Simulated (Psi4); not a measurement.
# C3H4F2 (SMILES C/C(F)=C\F): wB97X-V/6-31G(d) (spherical functions)

What is the vertical ionisation energy of C3H4F2 at wB97X-V/6-31G* (spherical functions)? 

Program for the calculation: Psi4 1.11.

1 further run of the same task is left out (set aside as unsound or not needed).

### Step 1. The system as given

C3H4F2 has 9 atoms, charge 0, and is taken as a singlet. As SMILES, `C/C(F)=C\F`. The coordinates come from a PBE0-D4/def2-TZVP relaxation.

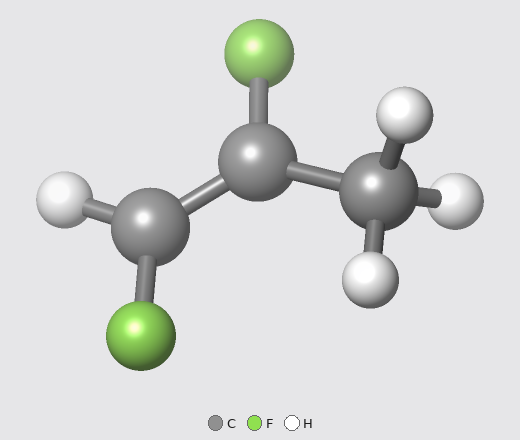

Viewed from a chosen angle; carbon grey, fluorine green, hydrogen white.

### Step 2. A single-point energy at wB97X-V/6-31G(d) (spherical functions)

The input, input.dat:

```
memory 2.2 GB

molecule mol {
  0 1
  C
  C 1 r2
  F 2 r3 1 a3
  C 2 r4 3 a4 1 d4
  F 4 r5 2 a5 3 d5
  H 1 r6 2 a6 4 d6
  H 1 r7 6 a7 2 d7
  H 1 r8 6 a8 7 d8
  H 4 r9 2 a9 3 d9

  r2 = 1.475545
  r3 = 1.345748
  a3 = 114.44347
  r4 = 1.322829
  a4 = 117.1421
  d4 = -179.99982
  r5 = 1.339409
  a5 = 120.89604
  d5 = -179.99975
  r6 = 1.088903
  a6 = 110.27073
  d6 = 0.06328
  r7 = 1.093322
  a7 = 109.00429
  d7 = 121.28597
  r8 = 1.093431
  a8 = 109.00441
  d8 = 117.43614
  r9 = 1.081599
  a9 = 124.54703
  d9 = 0.00456
  symmetry c1
}

set {
  reference rks
  puream true
  e_convergence 1e-09
  d_convergence 1e-08
  scf_type pk
  dft_radial_points 99
  dft_spherical_points 590
}

energy_value, wavefunction = energy("wb97x-v/6-31G*", return_wfn=True)
```

Command:

```bash
$ psi4 input.dat output.dat -n 1
```

output.dat:

```text
[...]
  Running in c1 symmetry.
[...]
  Nuclear repulsion =  172.975190495798955
[...]
  Multiplicity = 1
[...]
  Nalpha       = 20
  Nbeta        = 20
[...]
    Number of basis functions: 78
[...]
   @RKS iter   1:  -316.18283664706320   -5.80410e-01   5.17023e-03 ADIIS/DIIS
[...]
   @RKS iter  12:  -316.26115168258377   -1.36424e-12   8.41589e-09 DIIS
[...]
    Orbital Energies [Eh]
    ---------------------
    Doubly Occupied:
       1A    -24.776554     2A    -24.774649     3A    -10.361870
       4A    -10.349871     5A    -10.284293     6A     -1.347843
       7A     -1.342533     8A     -0.927720     9A     -0.841641
      10A     -0.706718    11A     -0.653114    12A     -0.631495
      13A     -0.593452    14A     -0.564586    15A     -0.553975
      16A     -0.517979    17A     -0.515905    18A     -0.501643
      19A     -0.460422    20A     -0.334315
[...]
  @RKS Final Energy:  -316.26115168258377
   => Energetics <=
    Nuclear Repulsion Energy =            172.9751904957989552
    One-Electron Energy =                -778.1423732139554659
    Two-Electron Energy =                 316.0399652734622009
    DFT Exchange-Correlation Energy =     -27.2951942588818746
    Empirical Dispersion Energy =           0.0000000000000000
    VV10 Nonlocal Energy =                  0.1612600209923612
    Total Energy =                       -316.2611516825837725
[...]
 Multipole Moments:
 ------------------------------------------------------------------------------------
     Multipole            Electronic (a.u.)      Nuclear  (a.u.)        Total (a.u.)
 ------------------------------------------------------------------------------------
 L = 1.  Multiply by 2.5417464519 to convert [e a0] to [Debye]
 Dipole X            :         -0.0001981            0.0002016            0.0000035
 Dipole Y            :          0.8603485           -0.9207220           -0.0603734
 Dipole Z            :          4.1992440           -4.4237966           -0.2245525
 Magnitude           :                                                    0.2325270
[...]
```

Wall time 1.7 min (1 thread of Intel Xeon 6975P-C (Granite Rapids), shared host); peak memory 1.3 GiB.

### Step 3. The doublet cation, same level

The input, input.json:

```json
{
 "schema_name": "qcschema_input",
 "schema_version": 1,
 "molecule": {
  "schema_name": "qcschema_molecule",
  "schema_version": 2,
  "symbols": ["C", "C", "F", "C", "F", "H", "H", "H", "H"],
  "geometry": [-0.1579811, -1.71133598, -1.33622534, 0.87607703, 0.36622892, 0.20957063, 3.40887696, 0.57939003, 0.1269896, -0.36055974, 2.0065112, 1.63404618, -2.88353309, 1.92411914, 1.81942831, -2.20890087, -1.76519317, -1.17786629, 0.61283818, -3.5237723, -0.7120488, 0.35715824, -1.45527809, -3.32081572, 0.52326516, 3.49202491, 2.7247961],
  "molecular_charge": 1,
  "molecular_multiplicity": 2,
  "fix_symmetry": "c1",
  "fix_com": true,
  "fix_orientation": true
 },
 "driver": "energy",
 "model": {
  "method": "wb97x-v",
  "basis": "6-31G*"
 },
 "keywords": {
  "reference": "uks",
  "puream": true,
  "e_convergence": 1e-09,
  "d_convergence": 1e-08,
  "scf_type": "pk",
  "dft_radial_points": 99,
  "dft_spherical_points": 590,
  "maxiter": 100
 }
}
```

Command:

```bash
$ psi4 --qcschema input.json -n 1 --memory 2200MB
```

stdout:

```text
[...]
  Running in c1 symmetry.
[...]
  Nuclear repulsion =  172.975178916592711
[...]
  Multiplicity = 2
[...]
  Nalpha       = 20
  Nbeta        = 19
[...]
    Number of basis functions: 78
[...]
   @UKS iter   1:  -315.84743626998579   -2.45010e-01   4.85894e-03 ADIIS/DIIS
[...]
   @UKS iter  14:  -315.91780162448885   -4.77485e-12   7.65535e-09 DIIS
[...]
   @S^2 Observed:                7.521039423E-01
[...]
    Orbital Energies [Eh]
    ---------------------
    Alpha Occupied:
       1A    -25.081854     2A    -25.071135     3A    -10.693834
       4A    -10.683587     5A    -10.511452     6A     -1.641921
       7A     -1.631570     8A     -1.236656     9A     -1.110162
      10A     -0.985911    11A     -0.941187    12A     -0.909786
      13A     -0.888844    14A     -0.844777    15A     -0.834095
      16A     -0.786228    17A     -0.755477    18A     -0.745845
      19A     -0.731119    20A     -0.649681
    Alpha Virtual:
      21A     -0.179043    22A     -0.086671    23A      0.002621
      24A      0.016891    25A      0.053682    26A      0.070382
[...]
  @UKS Final Energy:  -315.91780162448885
   => Energetics <=
    Nuclear Repulsion Energy =            172.9751789165927107
    One-Electron Energy =                -767.0330492111100966
    Two-Electron Energy =                 305.0553293264894137
    DFT Exchange-Correlation Energy =     -27.0738479916112595
    Empirical Dispersion Energy =           0.0000000000000000
    VV10 Nonlocal Energy =                  0.1585873351504832
    Total Energy =                       -315.9178016244888454
[...]
 Multipole Moments:
 ------------------------------------------------------------------------------------
     Multipole            Electronic (a.u.)      Nuclear  (a.u.)        Total (a.u.)
 ------------------------------------------------------------------------------------
 L = 1.  Multiply by 2.5417464519 to convert [e a0] to [Debye]
 Dipole X            :         -6.0259955            6.1576727            0.1316772
 Dipole Y            :        -22.6814576           23.2477887            0.5663311
 Dipole Z            :        -17.6337629           18.0761753            0.4424124
 Magnitude           :                                                    0.7306152
[...]
```

The result, in JSON:

```text
{
 "driver": "energy",
 "model": {
  "method": "wb97x-v",
  "basis": "6-31G*"
 },
 "success": true,
 "return_result": -315.91780162448885,
 "properties": {
  "calcinfo_nbasis": 78,
  "calcinfo_nmo": 78,
  "calcinfo_nalpha": 20,
  "calcinfo_nbeta": 19,
  "calcinfo_natom": 9,
  "nuclear_repulsion_energy": 172.9751789165927,
  "return_energy": -315.91780162448885,
  "scf_one_electron_energy": -767.0330492111101,
  "scf_two_electron_energy": 305.0553293264894,
  "scf_vv10_energy": 0.1585873351504832,
  "scf_xc_energy": -27.07384799161126,
  "scf_dipole_moment": [0.13167716730166745, 0.5663310890637803, 0.44241240014001093],
  "scf_total_energy": -315.91780162448885,
  "scf_iterations": 14
 }
}
```

Run time: 2.1 min. Hardware: 1 thread of Intel Xeon 6975P-C (Granite Rapids), shared host; peak memory 1.3 GiB.

### Step 4. What came out

Level: wB97X-V/6-31G* (spherical functions).

| quantity | value |
| --- | --- |
| singlet C3H4F2: total energy | -316.26115 Eh |
| singlet C3H4F2: dipole moment | 0.59 D |
| singlet C3H4F2: HOMO energy | -9.10 eV |
| singlet C3H4F2: LUMO energy | 3.46 eV |
| singlet C3H4F2: HOMO–LUMO gap | 12.56 eV |
| doublet cation: total energy | -315.91780 Eh |
| doublet cation: HOMO energy (highest over α and β) | -17.68 eV |
| doublet cation: LUMO energy (lowest over α and β) | -9.58 eV |
| doublet cation: ⟨S²⟩ | 0.752 |
| vertical ionisation energy (to the doublet cation) | 9.343 eV |

**Reading.** Removing an electron at fixed nuclei costs 9.34 eV (215 kcal/mol). The negative HOMO energy of the first species, 9.10 eV, lies 0.25 eV below that difference.
